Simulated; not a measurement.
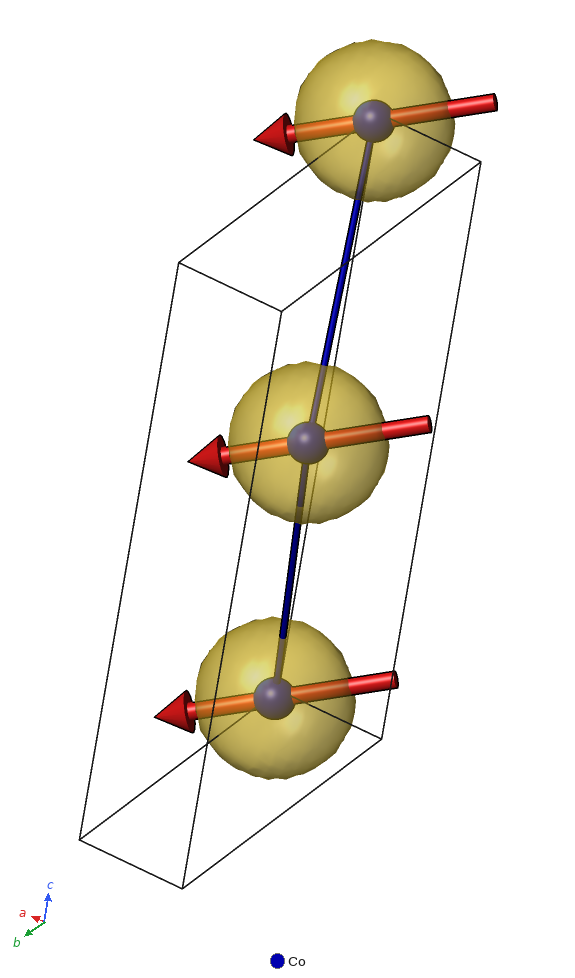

Figure. Co. Isosurface of the size of the magnetisation density at 0.4 e/Å³ (yellow), with the spin moments of the magnetic sites as arrows; seen at an oblique angle.

Space group P6₃/mmc; set up as Co, beta-Sn type; a generated structure, not necessarily the stable one.

Computed with an electronic-structure code, DFT, PBE, plane waves (420 eV) with PAW, fully relativistic with spin-orbit coupling.

The density is the valence pseudo-density of a PAW calculation; it isn't the true density close to the nuclei.

Q: Describe the magnetic structure.

A: Spin moments: Co 1.6 μB. All point the same way (ferromagnetic).

The run behind this (2 atoms in its input) took 2.7 min of wall time on 2 threads of Intel Xeon Platinum 8259CL (Skylake/Cascade Lake). The host was shared, and the program was a development build.
